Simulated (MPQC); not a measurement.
# N2 (nitrogen): a first try and a second

Aim: the energy of N2 (nitrogen) at UHF/TZ (Dunning) (Cartesian functions).

Program for the calculation: MPQC 2.3.1.

11 further runs of the same task are left out: 7 that didn't finish, 4 set aside as unsound or not needed.

### Step 1. The structure to begin with

N2: 2 atoms, total charge 0, spin state singlet. SMILES: `N#N`. The coordinates come from a PBE0-D4/def2-TZVP relaxation.

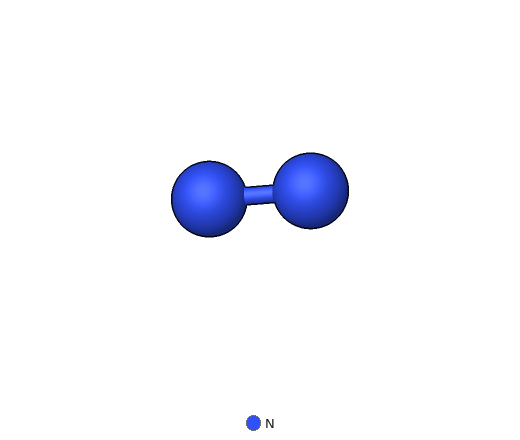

Viewed from a chosen angle; nitrogen blue.

### Step 2. The input as first written

Input file run.in:

```
molecule<Molecule>: (
   symmetry = auto
   unit = bohr
   { atoms geometry } = {
      N  [ 0.465500 -0.150300 0.239800 ]
      N  [ -0.465500 0.150300 -0.239800 ]
   }
)
basis<GaussianBasisSet>: (
   name = "TZ (Dunning)"
   molecule = $:molecule
   puream = no
)
mpqc: (
   checkpoint = no
   savestate = no
   restart = no
   do_energy = yes
   do_gradient = no
   optimize = no
   mole<UHF>: (
      molecule = $:molecule
      basis = $:basis
      total_charge = 0
      multiplicity = 1
      memory = 1000000000
      print_evals = yes
      print_npa = yes
      maxiter = 64
      guess_wavefunction<ExtendedHuckelWfn>: (
         molecule = $:molecule
         total_charge = 0
         multiplicity = 1
         basis<GaussianBasisSet>: (
            name = "STO-3G"
            molecule = $:molecule
         )
      )
   )
)
```

Started as:

```console
$ mpqc run.in > run.out
```

Log:

```text
MPQC: Massively Parallel Quantum Chemistry
[...]
  USCF::init: total charge = 0
[...]
  iter     1 energy = -104.7465649624 delta = 1.35995e-01
[...]
  <S^2>      = -0.000000
  total scf energy = -105.6201886441
Value of the MolecularEnergy: -105.6201886441
[...]
      symmetry = d2h
[...]
      nbasis = 28
[...]
    nalpha = 7
    nbeta = 7
[...]
```

Run time: 0.59 s. Hardware: 1 thread of Intel Xeon at 2.50GHz (Skylake/Cascade Lake), shared host.

### Step 3. Diagnosis

It ran to the end. The result can't be trusted all the same.

The cause is that numbers in ångström are read as bohr, which shrinks the molecule to 0.53 of its size. As the program read them, the closest atoms are 0.58 Å apart, against 1.09 Å in the sound input.

### Step 4. Second attempt

Input file mol.in:

```
% N2
molecule<Molecule>: (
  symmetry = auto
  unit = angstrom
  { atoms geometry } = {
    N  [ 0.465500    -0.150300     0.239800 ]
    N  [ -0.465500     0.150300    -0.239800 ]
  }
)
basis<GaussianBasisSet>: (
  name = "TZ (Dunning)"
  molecule = $:molecule
  puream = no
)
mpqc: (
  checkpoint = no
  savestate = no
  restart = no
  do_energy = yes
  do_gradient = no
  optimize = no
  mole<UHF>: (
    molecule = $:molecule
    basis = $:basis
    total_charge = 0
    multiplicity = 1
    memory = 1000000000
    print_evals = yes
    print_npa = yes
    maxiter = 100
    guess_wavefunction<ExtendedHuckelWfn>: (
      molecule = $:molecule
      total_charge = 0
      multiplicity = 1
      basis<GaussianBasisSet>: (
        name = "STO-3G"
        molecule = $:molecule
      )
    )
  )
)
```

Started as:

```console
$ mpqc mol.in > mol.out
```

Log:

```text
MPQC: Massively Parallel Quantum Chemistry
[...]
  USCF::init: total charge = 0
[...]
  iter     1 energy = -108.5642945763 delta = 1.24311e-01
[...]
  <S^2>      = -0.000000
  total scf energy = -108.9010697265
Value of the MolecularEnergy: -108.9010697265
[...]
      symmetry = d2h
[...]
      nbasis = 28
[...]
    nalpha = 7
    nbeta = 7
[...]
```

Wall time 0.51 s (1 thread of Intel Xeon at 2.50GHz (Skylake/Cascade Lake), shared host).

### Step 5. Results

At UHF/TZ (Dunning) (Cartesian functions):

| quantity | value |
| --- | --- |
| total energy | -108.90107 Eh |

The first attempt's energy was +89.277 eV off this one.
